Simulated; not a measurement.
## MoTe₂: geometry relaxation (part 1 of 2)

MoTe₂ (slab, 6 atoms in the cell), computed with DFT PBE+D3(BJ), scalar-relativistic, plane waves, PAW, PAW set soft_1, no spin polarisation.

The input holds or restrains some coordinates. Forces given for the steps count only the free coordinates.

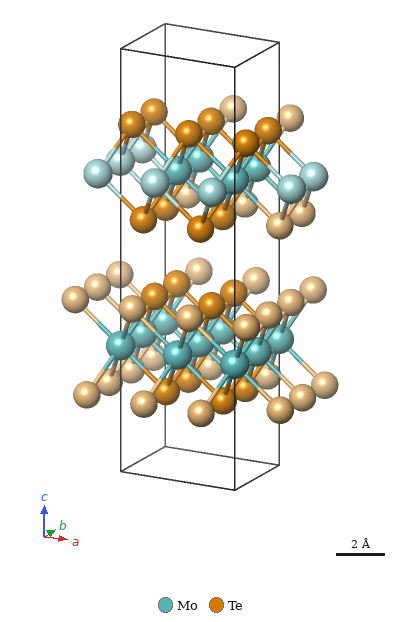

*The input geometry (ball-and-stick view of the 2 × 2 repeat of the cell, with the vacuum cut short, seen slightly off an axis; neighbours outside the cell are drawn fainter). An atom can appear more than once, as a periodic image.*

Key numbers

```tsv
quantity	value
outcome	converged under the restraints of the input
electrons treated	92
free energy	−37835.6804 eV
work function, top face	4.21 eV
work function, bottom face	4.21 eV
Fermi energy	5.794 eV
gap on the k-point mesh	none (metallic)
final volume	256.97 Å³
work function (upper face)	4.21 eV
largest force (length of the vector) at the end, held atoms and coordinates included	0.049 eV/Å
hardware	1 thread of Arm Neoverse V2, 24 GiB of memory available, shared host
wall time	5.1 min
peak memory	0.72 GiB
```

The program warns: the exchange-correlation potential is rough where the density is thin.

Input
```yaml
crystal:
  lattice:
    - [3.4444289666, 0.0, 0.0]
    - [-1.7222144833, 2.9829629866, 0.0]
    - [0.0, 0.0, 25.010613376]
  atoms:
    - { symbol: Mo, position: [0.0, 0.0, 0.2548295815] }
    - { symbol: Te, position: [0.3333333333, 0.6666666667, 0.3298939873] }
    - { symbol: Te, position: [0.6666666667, 0.3333333333, 0.1799236161] }
    - { symbol: Mo, position: [-0.3333333333, 0.8333333333, 0.5464022987] }
    - { symbol: Te, position: [0.0, 1.5, 0.6213047193] }
    - { symbol: Te, position: [0.3333333333, 1.1666666667, 0.4713346433] }
basis:
  ecutwfc: 420
kpoints:
  mp_grid: { grid: [12, 12, 1] }
hamiltonian:
  xc: pbe
  pseudopotentials: { kind: paw, paw: { folder: soft_1 } }
  dispersion: d3bj
scf:
  occupations: { method: gaussian, width: 0.1 }
output:
  forces: true
  eigenvalues: true
  write_density: true
  write_potential: true
  elf: true
  volumetric_format: npy
relax:
  adjacent_minimum: "off"
  f_tol: 0.003
  max_steps: 20
  constraints: [{ site: 2 }, { sites: [0, 1, 3, 4, 5], fix: xy }]
efield:
  axis: 3
  dipole_correction: true
  ramp_width: 0.04
```

Command:
```bash
dft run input.yaml --threads 1 --pin off --max-ram 3072MiB --backend cpu --events-out ev --progress --plain --runs-dir out
```

Output
```
Engine: dft, aarch64-unknown-linux-gnu
Pseudopotentials: kind: paw
Pseudopotential: Mo, paw, valence charge 14, recommended cutoff 420 eV (normal), [file]
Pseudopotential: Te, paw, valence charge 16, recommended cutoff 420 eV (normal), [file]
Functional definition: PBE
  parameter kappa = 0.804
  parameter beta = 0.06672455060314922
  exchange = pbe_x(kappa = kappa, mu = beta*pi^2/3)
  correlation = pbe_c(beta = beta)
Crystal: 6 atoms, lattice volume = 256.974 Å³
Basis set: ecut = 420 eV, 4991 PW (Γ), exchange–correlation on 48×48×360 points (8 copies of the dense FFT grid, shifted against one another)
Bands: 56, of which v1, the nominal top of the filled ones, is band 46 counted from 1 (45 counted from 0)
Symmetry: 2 space group operations
k-points: 43 of 144 (time reversal used)
Non-local potential: Mo, projectors of the file, l = 0: 3, l = 1: 2, l = 2: 2, l = 3: 1
Non-local potential: Te, projectors of the file, l = 0: 2, l = 1: 2, l = 2: 2, l = 3: 1
PAW form: soft (Blöchl's): semilocal exchange-correlation on the pseudo side does not see the compensation charge
PAW one-centre angular grid: Mo, 590 points (default); XC on 64 Gauss nodes
PAW one-centre angular grid: Te, 590 points (default); XC on 64 Gauss nodes
Initial density: superposition of atomic densities (neutral atoms: chi_scale 0, normalization atom)
Initial wavefunctions: pseudopotential atomic-orbital guess
Functional: x = pbe(κ = 0.804, μ = 0.2195149727645171), c = pbe(β = 0.06672455060314922)
SCF iter   1: F=—  HF=-37836.908250 eV  |F-HF|=—  |Δ(HF+E_count)|=         —  Δρ=3.58e-2  dr2=4.48e0  ethr=3.10e-3  p=0.000 e·Å  D=2.27e-7 V/Å  ΔV_dip=-0.00 eV  dr2_dipole=1.05e-6  V_vac-E_F(+/−)=4.94/4.94 eV  ⟨swp⟩=10.6  Hψ=10933  notcnv=0
efield: sawtooth ramp at fractional position 0.8806 (placed from the atoms, in the widest stretch of the axis that holds none; the zero of the levels goes with the place), width 0.0400; the density the first Hamiltonian is built on has a dipole p = 0.000 e·Å; the dipole correction subtracts the counter field D = 2.27e-7 V/Å, which shifts the + side's vacuum level by -0.00 eV against the − side's; the planar-averaged density in the ramp window peaks in size at 1.5e-6 e/Å³
preconditioner: auto → LDOS  [metal: Δε(μ)=0.035 eV  Ē_g=7.653 eV  σ=0.100 eV  W_gap=0.19  n_scr=60 (ndim 8)  ℏωp=13.9 eV  f_vac=0.414  D(μ)=2.07/eV (n_scr^D=8)  β→1.0]
SCF iter   2: F=—  HF=-37836.526079 eV  |F-HF|=—  |Δ(HF+E_count)|=   3.82e-1  Δρ=3.10e-2  dr2=3.43e0  ethr=3.10e-3  p=-0.000 e·Å  D=-3.40e-4 V/Å  ΔV_dip=0.01 eV  dr2_dipole=3.53e-5  V_vac-E_F(+/−)=3.87/3.86 eV  ⟨swp⟩=3.0  Hψ=5440  notcnv=0  defer=142
SCF iter   3: F=—  HF=-37835.691774 eV  |F-HF|=—  |Δ(HF+E_count)|=   8.34e-1  Δρ=5.52e-3  dr2=1.26e-1  ethr=3.10e-3  p=0.000 e·Å  D=1.22e-4 V/Å  ΔV_dip=-0.00 eV  dr2_dipole=9.56e-6  V_vac-E_F(+/−)=4.24/4.24 eV  ⟨swp⟩=3.0  Hψ=4804  notcnv=0  defer=142
SCF iter   4: F=—  HF=-37835.671250 eV  |F-HF|=—  |Δ(HF+E_count)|=   2.05e-2  Δρ=9.52e-4  dr2=5.83e-3  ethr=1.37e-4  p=-0.000 e·Å  D=-1.02e-5 V/Å  ΔV_dip=0.00 eV  dr2_dipole=2.42e-6  V_vac-E_F(+/−)=4.25/4.25 eV  ⟨swp⟩=2.0  Hψ=3688  notcnv=0  defer=139
SCF iter   5: F=—  HF=-37835.670333 eV  |F-HF|=—  |Δ(HF+E_count)|=   9.17e-4  Δρ=3.58e-4  dr2=7.91e-4  ethr=6.34e-6  p=0.000 e·Å  D=2.34e-5 V/Å  ΔV_dip=-0.00 eV  dr2_dipole=1.36e-7  V_vac-E_F(+/−)=4.20/4.20 eV  ⟨swp⟩=3.1  Hψ=4918  notcnv=0  defer=139
SCF iter   6: F=—  HF=-37835.670316 eV  |F-HF|=—  |Δ(HF+E_count)|=   1.79e-5  Δρ=9.44e-5  dr2=2.08e-5  ethr=8.60e-7  p=0.000 e·Å  D=4.41e-6 V/Å  ΔV_dip=-0.00 eV  dr2_dipole=2.16e-8  V_vac-E_F(+/−)=4.20/4.20 eV  ⟨swp⟩=2.3  Hψ=2985  notcnv=0  defer=139
SCF iter   7: F=—  HF=-37835.670209 eV  |F-HF|=—  |Δ(HF+E_count)|=   1.07e-4  Δρ=2.47e-5  dr2=2.51e-6  ethr=2.27e-8  p=-0.000 e·Å  D=-4.10e-6 V/Å  ΔV_dip=0.00 eV  dr2_dipole=1.75e-8  V_vac-E_F(+/−)=4.20/4.20 eV  ⟨swp⟩=3.0  Hψ=4849  notcnv=0  defer=139
iter 8 did not close the SCF: its close was put off until two iterations running show no level that it waits for move by more than its bar (scf_convergence_deferred on its scf_iter line)
SCF iter   8: F=-37835.670209 eV  HF=-37835.670209 eV  |F-HF|=3.73e-8  |Δ(HF+E_count)|=   1.56e-7  Δρ=6.64e-6  dr2=1.76e-7  ethr=2.45e-10  p=-0.000 e·Å  D=-9.37e-7 V/Å  ΔV_dip=0.00 eV  dr2_dipole=7.07e-10  V_vac-E_F(+/−)=4.20/4.20 eV  ⟨swp⟩=20.0  Hψ=22336  notcnv=0
iter 9 did not close the SCF: its close was put off until two iterations running show no level that it waits for move by more than its bar (scf_convergence_deferred on its scf_iter line)
SCF iter   9: F=-37835.670209 eV  HF=-37835.670209 eV  |F-HF|=1.58e-8  |Δ(HF+E_count)|=   4.60e-8  Δρ=2.27e-6  dr2=9.51e-9  ethr=1.91e-10  p=-0.000 e·Å  D=-1.28e-6 V/Å  ΔV_dip=0.00 eV  dr2_dipole=8.47e-12  V_vac-E_F(+/−)=4.20/4.20 eV  ⟨swp⟩=9.8  Hψ=16850  notcnv=0
SCF iter  10: F=-37835.670209 eV  HF=-37835.670209 eV  |F-HF|=7.49e-10  |Δ(HF+E_count)|=   1.82e-8  Δρ=4.97e-7  dr2=5.16e-10  ethr=1.03e-11  p=-0.000 e·Å  D=-1.73e-6 V/Å  ΔV_dip=0.00 eV  dr2_dipole=6.95e-13  V_vac-E_F(+/−)=4.20/4.20 eV  ⟨swp⟩=8.6  Hψ=14951  notcnv=0
SCF 1 converged in 10 iterations: F = -37835.670209 eV  dr2 = 5.16e-10
  greatest PAW one-centre occupation: 0.999 electrons in one spin orbital (limit 2), on the Mo atom at site 3 (counted from 0), in its partial waves of l = 0
relax step   1: F+E_penalty+E_count = -37835.67020896 eV  Δ(F+E_penalty+E_count) = +0.000e0 eV  max|allowed force component| = 7.510e-2 eV/Å  Δτ_max = 0.0000 Å  (10 SCF iters, dr2 threshold 2.25e-7 eV, accepted)
Initial density: handed on by an earlier stage of this run
Initial wavefunctions: those handed on with the density
iter 1 solved again at ethr=2.20e-4 eV; its pass at ethr=3.10e-3 eV (dr2=2.02e-1 eV) is discarded
SCF iter   1: F=—  HF=-37835.707387 eV  |F-HF|=—  |Δ(HF+E_count)|=         —  Δρ=8.59e-3  dr2=1.99e-1  ethr=2.20e-4  p=-0.000 e·Å  D=-1.20e-6 V/Å  ΔV_dip=0.00 eV  dr2_dipole=1.41e-2  V_vac-E_F(+/−)=4.20/4.20 eV  ⟨swp⟩=1.1  Hψ=9321  notcnv=0  defer=118
efield: sawtooth ramp at fractional position 0.8806 (handed on by an earlier solve), width 0.0400; the density the first Hamiltonian is built on has a dipole p = -0.000 e·Å; the dipole correction subtracts the counter field D = -1.20e-6 V/Å, which shifts the + side's vacuum level by +0.00 eV against the − side's; the planar-averaged density in the ramp window peaks in size at 1.9e-6 e/Å³
preconditioner: auto → LDOS  [metal: Δε(μ)=0.067 eV  Ē_g=7.274 eV  σ=0.100 eV  W_gap=0.36  n_scr=60 (ndim 8)  ℏωp=13.9 eV  f_vac=0.427  D(μ)=1.93/eV (n_scr^D=8)  β→1.0]
SCF iter   2: F=—  HF=-37835.689035 eV  |F-HF|=—  |Δ(HF+E_count)|=   1.84e-2  Δρ=3.56e-3  dr2=5.45e-2  ethr=2.16e-4  p=0.002 e·Å  D=1.68e-3 V/Å  ΔV_dip=-0.04 eV  dr2_dipole=2.03e-3  V_vac-E_F(+/−)=4.17/4.21 eV  ⟨swp⟩=2.1  Hψ=3598  notcnv=0  defer=118
SCF iter   3: F=—  HF=-37835.673922 eV  |F-HF|=—  |Δ(HF+E_count)|=   1.51e-2  Δρ=8.38e-4  dr2=3.17e-3  ethr=5.92e-5  p=-0.001 e·Å  D=-6.87e-4 V/Å  ΔV_dip=0.02 eV  dr2_dipole=2.84e-5  V_vac-E_F(+/−)=4.22/4.20 eV  ⟨swp⟩=2.0  Hψ=3577  notcnv=0  defer=118
SCF iter   4: F=—  HF=-37835.673216 eV  |F-HF|=—  |Δ(HF+E_count)|=   7.06e-4  Δρ=2.69e-4  dr2=6.49e-4  ethr=3.45e-6  p=0.000 e·Å  D=2.02e-4 V/Å  ΔV_dip=-0.01 eV  dr2_dipole=1.38e-5  V_vac-E_F(+/−)=4.21/4.21 eV  ⟨swp⟩=3.1  Hψ=3748  notcnv=0  defer=118
SCF iter   5: F=—  HF=-37835.673122 eV  |F-HF|=—  |Δ(HF+E_count)|=   9.39e-5  Δρ=4.97e-5  dr2=9.05e-6  ethr=7.05e-7  p=-0.000 e·Å  D=-2.14e-5 V/Å  ΔV_dip=0.00 eV  dr2_dipole=1.81e-7  V_vac-E_F(+/−)=4.21/4.21 eV  ⟨swp⟩=2.0  Hψ=2899  notcnv=0  defer=118
SCF iter   6: F=—  HF=-37835.673009 eV  |F-HF|=—  |Δ(HF+E_count)|=   1.13e-4  Δρ=1.66e-5  dr2=1.37e-6  ethr=9.83e-9  p=-0.000 e·Å  D=-7.01e-5 V/Å  ΔV_dip=0.00 eV  dr2_dipole=1.18e-7  V_vac-E_F(+/−)=4.21/4.21 eV  ⟨swp⟩=2.8  Hψ=4394  notcnv=0  defer=135
iter 7 did not close the SCF: its close was put off until two iterations running show no level that it waits for move by more than its bar (scf_convergence_deferred on its scf_iter line)
SCF iter   7: F=-37835.673009 eV  HF=-37835.673009 eV  |F-HF|=2.84e-9  |Δ(HF+E_count)|=   2.27e-7  Δρ=4.59e-6  dr2=8.91e-8  ethr=3.83e-10  p=-0.000 e·Å  D=-5.73e-5 V/Å  ΔV_dip=0.00 eV  dr2_dipole=1.31e-11  V_vac-E_F(+/−)=4.21/4.21 eV  ⟨swp⟩=20.7  Hψ=20955  notcnv=0
iter 8 did not close the SCF: its close was put off until two iterations running show no level that it waits for move by more than its bar (scf_convergence_deferred on its scf_iter line)
SCF iter   8: F=-37835.673009 eV  HF=-37835.673009 eV  |F-HF|=2.36e-9  |Δ(HF+E_count)|=   4.58e-8  Δρ=1.15e-6  dr2=7.16e-9  ethr=9.68e-11  p=-0.000 e·Å  D=-6.82e-5 V/Å  ΔV_dip=0.00 eV  dr2_dipole=7.24e-10  V_vac-E_F(+/−)=4.21/4.21 eV  ⟨swp⟩=9.7  Hψ=16597  notcnv=0
SCF iter   9: F=-37835.673009 eV  HF=-37835.673009 eV  |F-HF|=9.09e-10  |Δ(HF+E_count)|=   2.92e-9  Δρ=5.28e-7  dr2=1.63e-9  ethr=7.78e-12  p=-0.000 e·Å  D=-6.80e-5 V/Å  ΔV_dip=0.00 eV  dr2_dipole=1.24e-11  V_vac-E_F(+/−)=4.21/4.21 eV  ⟨swp⟩=7.5  Hψ=14906  notcnv=0
SCF 2 converged in 9 iterations: F = -37835.673009 eV  dr2 = 1.63e-9
relax step   2: F+E_penalty+E_count = -37835.67300891 eV  Δ(F+E_penalty+E_count) = -2.800e-3 eV  max|allowed force component| = 2.599e-1 eV/Å  Δτ_max = 0.1948 Å  (9 SCF iters, dr2 threshold 3.53e-7 eV, accepted)
SCF iter   1: F=—  HF=-37835.681168 eV  |F-HF|=—  |Δ(HF+E_count)|=         —  Δρ=1.97e-3  dr2=1.12e-2  ethr=1.12e-4  p=-0.000 e·Å  D=-6.77e-5 V/Å  ΔV_dip=0.00 eV  dr2_dipole=2.31e-6  V_vac-E_F(+/−)=4.21/4.21 eV  ⟨swp⟩=3.7  Hψ=5025  notcnv=0  defer=141
efield: sawtooth ramp at fractional position 0.8806 (handed on by an earlier solve), width 0.0400; the density the first Hamiltonian is built on has a dipole p = -0.000 e·Å; the dipole correction subtracts the counter field D = -6.77e-5 V/Å, which shifts the + side's vacuum level by +0.00 eV against the − side's; the planar-averaged density in the ramp window peaks in size at 2.6e-6 e/Å³
preconditioner: auto → LDOS  [metal: Δε(μ)=0.050 eV  Ē_g=7.287 eV  σ=0.100 eV  W_gap=0.28  n_scr=60 (ndim 8)  ℏωp=13.9 eV  f_vac=0.425  D(μ)=2.00/eV (n_scr^D=8)  β→1.0]
SCF iter   2: F=—  HF=-37835.680289 eV  |F-HF|=—  |Δ(HF+E_count)|=   8.79e-4  Δρ=9.00e-4  dr2=3.87e-3  ethr=1.22e-5  p=-0.001 e·Å  D=-4.96e-4 V/Å  ΔV_dip=0.01 eV  dr2_dipole=1.38e-6  V_vac-E_F(+/−)=4.22/4.20 eV  ⟨swp⟩=2.0  Hψ=3824  notcnv=0  defer=141
SCF iter   3: F=—  HF=-37835.679343 eV  |F-HF|=—  |Δ(HF+E_count)|=   9.46e-4  Δρ=2.53e-4  dr2=3.90e-4  ethr=4.20e-6  p=0.000 e·Å  D=1.36e-4 V/Å  ΔV_dip=-0.00 eV  dr2_dipole=3.47e-6  V_vac-E_F(+/−)=4.21/4.21 eV  ⟨swp⟩=2.0  Hψ=3277  notcnv=0  defer=141
SCF iter   4: F=—  HF=-37835.679286 eV  |F-HF|=—  |Δ(HF+E_count)|=   5.74e-5  Δρ=5.80e-5  dr2=3.06e-5  ethr=4.24e-7  p=-0.000 e·Å  D=-8.09e-5 V/Å  ΔV_dip=0.00 eV  dr2_dipole=1.41e-10  V_vac-E_F(+/−)=4.21/4.21 eV  ⟨swp⟩=2.0  Hψ=3081  notcnv=0  defer=141
SCF iter   5: F=-37835.679282 eV  HF=-37835.679282 eV  |F-HF|=1.13e-7  |Δ(HF+E_count)|=   3.41e-6  Δρ=1.19e-5  dr2=3.55e-7  ethr=4.59e-9  p=-0.000 e·Å  D=-3.64e-5 V/Å  ΔV_dip=0.00 eV  dr2_dipole=8.03e-10  V_vac-E_F(+/−)=4.21/4.21 eV  ⟨swp⟩=20.0  Hψ=22745  notcnv=0
SCF 3 converged in 5 iterations: F = -37835.679282 eV  dr2 = 3.55e-7
relax step   3: F+E_penalty+E_count = -37835.67928219 eV  Δ(F+E_penalty+E_count) = -6.273e-3 eV  max|allowed force component| = 4.290e-2 eV/Å  Δτ_max = 0.0449 Å  (5 SCF iters, dr2 threshold 4.22e-6 eV, accepted)
SCF iter   1: F=—  HF=-37835.681651 eV  |F-HF|=—  |Δ(HF+E_count)|=         —  Δρ=1.71e-3  dr2=7.48e-3  ethr=8.98e-5  p=-0.000 e·Å  D=-3.69e-5 V/Å  ΔV_dip=0.00 eV  dr2_dipole=7.98e-4  V_vac-E_F(+/−)=4.21/4.21 eV  ⟨swp⟩=3.6  Hψ=4918  notcnv=0  defer=141
efield: sawtooth ramp at fractional position 0.8806 (handed on by an earlier solve), width 0.0400; the density the first Hamiltonian is built on has a dipole p = -0.000 e·Å; the dipole correction subtracts the counter field D = -3.69e-5 V/Å, which shifts the + side's vacuum level by +0.00 eV against the − side's; the planar-averaged density in the ramp window peaks in size at 1.6e-6 e/Å³
preconditioner: auto → LDOS  [metal: Δε(μ)=0.054 eV  Ē_g=7.301 eV  σ=0.100 eV  W_gap=0.30  n_scr=60 (ndim 8)  ℏωp=13.9 eV  f_vac=0.427  D(μ)=1.98/eV (n_scr^D=8)  β→1.0]
SCF iter   2: F=—  HF=-37835.680935 eV  |F-HF|=—  |Δ(HF+E_count)|=   7.16e-4  Δρ=7.01e-4  dr2=2.09e-3  ethr=8.13e-6  p=0.001 e·Å  D=4.68e-4 V/Å  ΔV_dip=-0.01 eV  dr2_dipole=2.71e-4  V_vac-E_F(+/−)=4.19/4.21 eV  ⟨swp⟩=2.0  Hψ=3822  notcnv=0  defer=141
SCF iter   3: F=—  HF=-37835.680374 eV  |F-HF|=—  |Δ(HF+E_count)|=   5.61e-4  Δρ=1.79e-4  dr2=1.67e-4  ethr=2.28e-6  p=0.000 e·Å  D=3.65e-5 V/Å  ΔV_dip=-0.00 eV  dr2_dipole=3.39e-6  V_vac-E_F(+/−)=4.21/4.21 eV  ⟨swp⟩=2.0  Hψ=3298  notcnv=0  defer=141
SCF iter   4: F=—  HF=-37835.680349 eV  |F-HF|=—  |Δ(HF+E_count)|=   2.56e-5  Δρ=5.77e-5  dr2=2.45e-5  ethr=1.81e-7  p=0.000 e·Å  D=4.93e-5 V/Å  ΔV_dip=-0.00 eV  dr2_dipole=5.19e-7  V_vac-E_F(+/−)=4.21/4.21 eV  ⟨swp⟩=2.2  Hψ=3331  notcnv=0  defer=141
SCF iter   5: F=—  HF=-37835.680225 eV  |F-HF|=—  |Δ(HF+E_count)|=   1.24e-4  Δρ=9.72e-6  dr2=2.42e-7  ethr=2.66e-8  p=0.000 e·Å  D=3.07e-6 V/Å  ΔV_dip=-0.00 eV  dr2_dipole=2.08e-10  V_vac-E_F(+/−)=4.21/4.21 eV  ⟨swp⟩=2.0  Hψ=2906  notcnv=0  defer=141
SCF iter   6: F=-37835.680225 eV  HF=-37835.680225 eV  |F-HF|=1.90e-8  |Δ(HF+E_count)|=   4.39e-9  Δρ=2.96e-6  dr2=4.08e-8  ethr=1.25e-10  p=-0.000 e·Å  D=-3.47e-6 V/Å  ΔV_dip=0.00 eV  dr2_dipole=8.24e-9  V_vac-E_F(+/−)=4.21/4.21 eV  ⟨swp⟩=20.3  Hψ=20251  notcnv=0
SCF 4 converged in 6 iterations: F = -37835.680225 eV  dr2 = 4.08e-8
relax step   4: F+E_penalty+E_count = -37835.68022469 eV  Δ(F+E_penalty+E_count) = -9.425e-4 eV  max|allowed force component| = 4.600e-3 eV/Å  Δτ_max = 0.0384 Å  (6 SCF iters, dr2 threshold 1.15e-7 eV, accepted)
SCF iter   1: F=—  HF=-37835.681002 eV  |F-HF|=—  |Δ(HF+E_count)|=         —  Δρ=1.10e-3  dr2=2.95e-3  ethr=3.31e-5  p=-0.000 e·Å  D=-3.77e-6 V/Å  ΔV_dip=0.00 eV  dr2_dipole=2.26e-4  V_vac-E_F(+/−)=4.21/4.21 eV  ⟨swp⟩=3.0  Hψ=4684  notcnv=0  defer=141
efield: sawtooth ramp at fractional position 0.8806 (handed on by an earlier solve), width 0.0400; the density the first Hamiltonian is built on has a dipole p = -0.000 e·Å; the dipole correction subtracts the counter field D = -3.77e-6 V/Å, which shifts the + side's vacuum level by +0.00 eV against the − side's; the planar-averaged density in the ramp window peaks in size at 1.3e-6 e/Å³
preconditioner: auto → LDOS  [metal: Δε(μ)=0.056 eV  Ē_g=7.305 eV  σ=0.100 eV  W_gap=0.31  n_scr=60 (ndim 8)  ℏωp=13.9 eV  f_vac=0.428  D(μ)=1.98/eV (n_scr^D=8)  β→1.0]
SCF iter   2: F=—  HF=-37835.680708 eV  |F-HF|=—  |Δ(HF+E_count)|=   2.94e-4  Δρ=4.31e-4  dr2=7.30e-4  ethr=3.21e-6  p=0.000 e·Å  D=2.92e-4 V/Å  ΔV_dip=-0.01 eV  dr2_dipole=7.80e-5  V_vac-E_F(+/−)=4.20/4.21 eV  ⟨swp⟩=2.0  Hψ=3827  notcnv=0  defer=141
SCF iter   3: F=—  HF=-37835.680491 eV  |F-HF|=—  |Δ(HF+E_count)|=   2.17e-4  Δρ=1.03e-4  dr2=4.95e-5  ethr=7.93e-7  p=-0.000 e·Å  D=-1.55e-7 V/Å  ΔV_dip=0.00 eV  dr2_dipole=5.70e-7  V_vac-E_F(+/−)=4.21/4.21 eV  ⟨swp⟩=2.0  Hψ=3300  notcnv=0  defer=141
SCF iter   4: F=—  HF=-37835.680467 eV  |F-HF|=—  |Δ(HF+E_count)|=   2.41e-5  Δρ=3.45e-5  dr2=9.40e-6  ethr=5.38e-8  p=0.000 e·Å  D=4.26e-5 V/Å  ΔV_dip=-0.00 eV  dr2_dipole=1.43e-7  V_vac-E_F(+/−)=4.21/4.21 eV  ⟨swp⟩=2.9  Hψ=3608  notcnv=0  defer=141
SCF iter   5: F=—  HF=-37835.680469 eV  |F-HF|=—  |Δ(HF+E_count)|=   1.63e-6  Δρ=5.36e-6  dr2=6.80e-8  ethr=1.02e-8  p=0.000 e·Å  D=6.10e-6 V/Å  ΔV_dip=-0.00 eV  dr2_dipole=4.47e-10  V_vac-E_F(+/−)=4.21/4.21 eV  ⟨swp⟩=2.0  Hψ=2932  notcnv=0  defer=141
SCF iter   6: F=—  HF=-37835.680360 eV  |F-HF|=—  |Δ(HF+E_count)|=   1.09e-4  Δρ=1.73e-6  dr2=1.19e-8  ethr=9.78e-12  p=0.000 e·Å  D=2.52e-6 V/Å  ΔV_dip=-0.00 eV  dr2_dipole=8.33e-10  V_vac-E_F(+/−)=4.21/4.21 eV  ⟨swp⟩=19.7  Hψ=19560  notcnv=0
SCF iter   7: F=-37835.680360 eV  HF=-37835.680360 eV  |F-HF|=1.37e-9  |Δ(HF+E_count)|=   7.09e-9  Δρ=6.11e-7  dr2=2.26e-9  ethr=9.78e-12  p=0.000 e·Å  D=1.30e-6 V/Å  ΔV_dip=-0.00 eV  dr2_dipole=1.96e-10  V_vac-E_F(+/−)=4.21/4.21 eV  ⟨swp⟩=10.0  Hψ=14184  notcnv=0
SCF 5 converged in 7 iterations: F = -37835.680360 eV  dr2 = 2.26e-9
relax step   5: F+E_penalty+E_count = -37835.68035951 eV  Δ(F+E_penalty+E_count) = -1.348e-4 eV  max|allowed force component| = 1.214e-3 eV/Å  Δτ_max = 0.0238 Å  (7 SCF iters, accepted)
```
